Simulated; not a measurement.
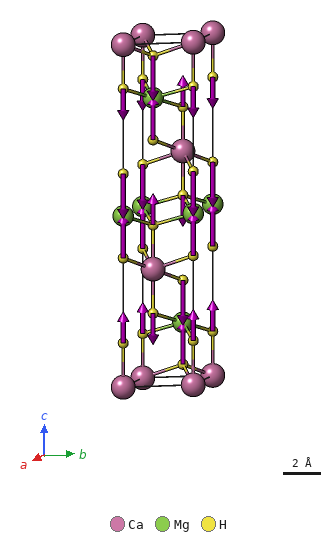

A relaxation of crystalline CaMgH₄ (built on the BaSrI4-166 type type). The starting structure is drawn; purple arrows show the displacements (the part carried along by the change of the cell is left out), 30 times their true length.

Style: ball-and-stick. Shown: the conventional cell (3 times the calculation's cell), slightly off an axis. Lengths and directions refer to the drawn axes.

Method: DFT, PBEsol, plane waves, PAW.

The input:
```yaml
crystal:
  lattice:
    - [1.97398305, 1.13967964, 6.29776854]
    - [-1.97398305, 1.13967964, 6.29776854]
    - [0.0, -2.27935929, 6.29776854]
  atoms:
    - { symbol: Ca, position: [0.0, 0.0, 0.0] }
    - { symbol: Mg, position: [0.5, 0.5, 0.5] }
    - { symbol: H, position: [0.622801, 0.622801, 0.622801] }
    - { symbol: H, position: [0.870903, 0.870903, 0.870903] }
    - { symbol: H, position: [0.129097, 0.129097, 0.129097] }
    - { symbol: H, position: [0.377199, 0.377199, 0.377199] }
kpoints:
  mp_grid: { grid: [6, 6, 6] }
hamiltonian:
  xc: pbesol
scf:
  occupations: { method: fermi_dirac, width: 0.03 }
relax:
  f_tol: 0.01
  cell: {}
  max_steps: 120
```

Launched with:
```bash
dft run input.yaml --threads 2 --pin off --max-ram 2211MiB --backend cpu --events-out ev --progress --plain --runs-dir out
```

> Which element moves most?

Hydrogen: up to 0.085 Å, against 0.000 Å for calcium.

> Describe the change and its energy.

After 5 accepted moves (8 points after the start) the energy has fallen by 0.739 eV per cell of the calculation. The largest force component goes from 0.2 to 0.0019 eV/Å. The pressure goes from −8.83 to 0.03 GPa. The line search rejected the trial step at point 3 of the run, counted from 0. At 2 points the geometry stayed and the basis and grid were re-selected for the new cell (energy shift of 5.7 meV per cell of the calculation at most each time). The largest moves relative to the cell, 0.085 Å, are those of H3 and H6. H3 goes along −c. Ca and Mg stay in place. The volume changes by −24.4 %, with a = b 3.948 → 3.625 Å (−8.2 %), c 18.893 → 16.940 Å (−10.3 %). Some distances before and after: Mg2–H3 2.320 → 1.996 Å, Mg2–H4 2.387 → 2.171 Å, Ca1–H4 2.439 → 2.246 Å, Ca1–H3 2.425 → 2.250 Å. The space group stays R-3m (No. 166).

The PBEsol relaxation behind this (6 atoms in its input) took 17 s (wall time) on 2 threads of AMD EPYC (Zen 3), with a peak memory of 0.39 GiB. The host was shared, so the time is rough. The program was a development build.
